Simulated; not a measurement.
# C2H5FO3 (SMILES OCC(O)(O)F): what the fields show

```yaml
atoms:
  - { symbol: C, position_ang: [-1.1475, 1.5626, 0.6092] }
  - { symbol: C, position_ang: [0.0848, 0.9828, 1.2784] }
  - { symbol: F, position_ang: [-0.3695, 0.4285, 2.4836] }
  - { symbol: O, position_ang: [-1.6491, 2.5969, 1.4130] }
  - { symbol: O, position_ang: [0.9966, 1.9477, 1.5890] }
  - { symbol: O, position_ang: [0.6449, 0.0150, 0.5203] }
  - { symbol: H, position_ang: [-1.9663, 2.1878, 2.2281] }
  - { symbol: H, position_ang: [-1.8790, 0.7568, 0.4259] }
  - { symbol: H, position_ang: [-0.8543, 1.9952, -0.3574] }
  - { symbol: H, position_ang: [0.4842, 2.7197, 1.8763] }
  - { symbol: H, position_ang: [1.5291, -0.1563, 0.8706] }
```

Geometry: PBE0-D3(BJ)/def2-SVP.

Method: isolated molecule in a Gaussian basis; Kohn-Sham density functional theory, functional PBE0.

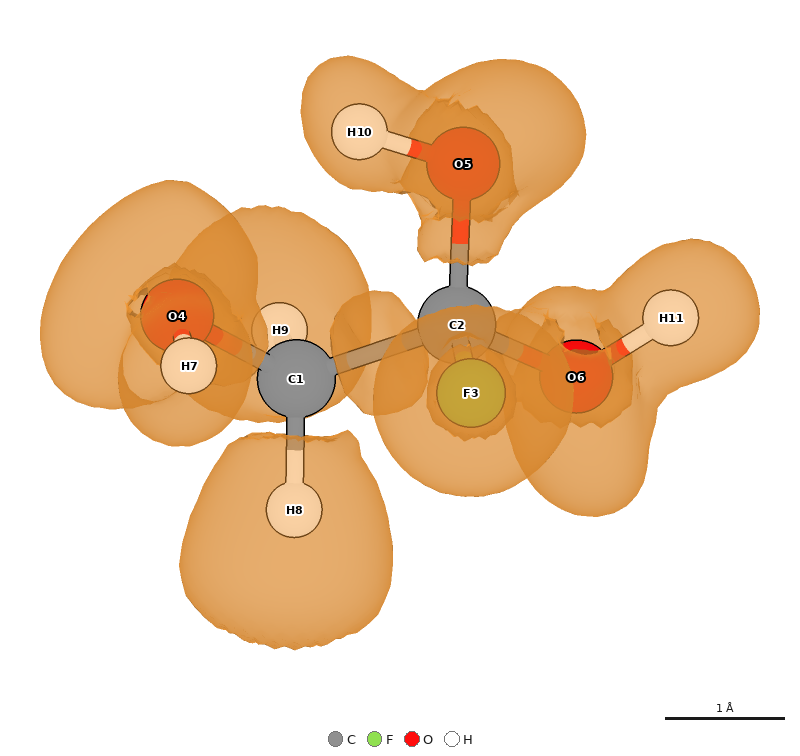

Figure 1. Isosurface of the electron localisation function at 0.75 (orange), seen at an oblique angle. Core shells and regions of very low density are left out.

Where are the electrons localised?

Answer. The ELF exceeds this value in one region between bonded C–C atoms (shared pairs), two regions around hydrogen nuclei, one region on F in which the atom's valence shell and bonds are merged and three joined regions spread over several atoms (H, O), in which their bonds and any lone pairs are merged.


C–O (1.35 Å): the ELF peaks at about 0.90 between the atoms (a shared but strongly polarised pair). C–F (1.40 Å): the ELF peaks at about 0.80 between the atoms (a shared but strongly polarised pair).

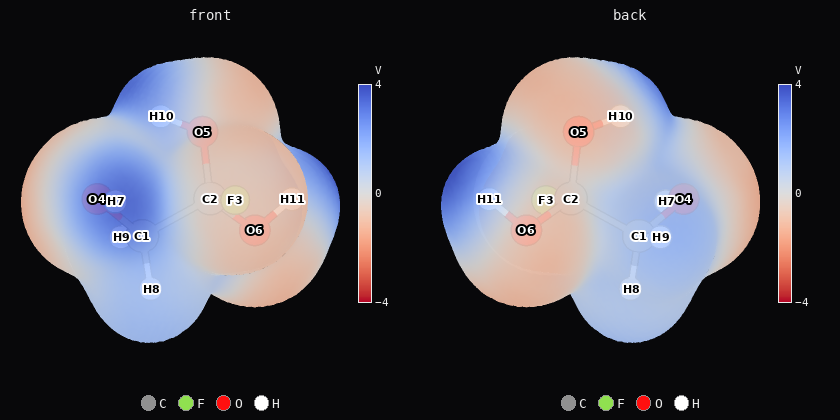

Figure 2. The molecular electrostatic potential painted on the density surface at 0.004 e/bohr³, seen from the front and from behind; red is negative and blue positive.

Where is the surface potential most negative and most positive?

Answer. The most negative region (about −1.3 V, or −30 kcal/mol for a unit charge) lies over O4, the most positive (about +3.6 V, or +83 kcal/mol for a unit charge) over H11. O4 is a likely acceptor of a hydrogen bond.

What dipole moment does the calculation give?

Answer. Its dipole moment is 0.31 D.

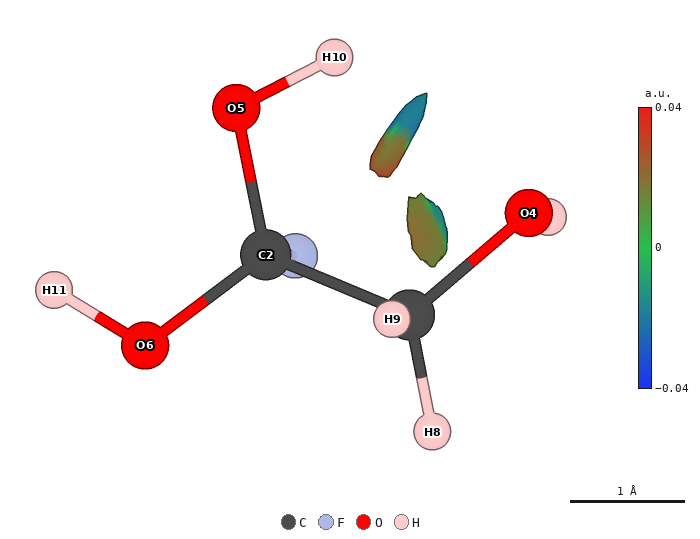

Figure 3. Non-covalent interaction (NCI) plot: the surface where the reduced density gradient is 0.5, for densities under 0.05 a.u., coloured by sign(λ₂)ρ; seen at an oblique angle.

What holds or crowds the atoms apart from the covalent bonds?

Answer.
- H7···F3 (2.4 Å): a hydrogen bond (blue, attractive)
- H10···O4 (2.2 Å): a hydrogen bond (blue, attractive)

The run behind this (11 atoms in its input) took 11 s of wall time on 2 threads of Intel Xeon at 2.5 GHz (Skylake/Cascade Lake). The command was `dft run input.yaml --threads 2 --pin off --max-ram 4350MiB --events-out events.jsonl --progress --plain --runs-dir runs`. The host was shared with other jobs. The program was a development build.
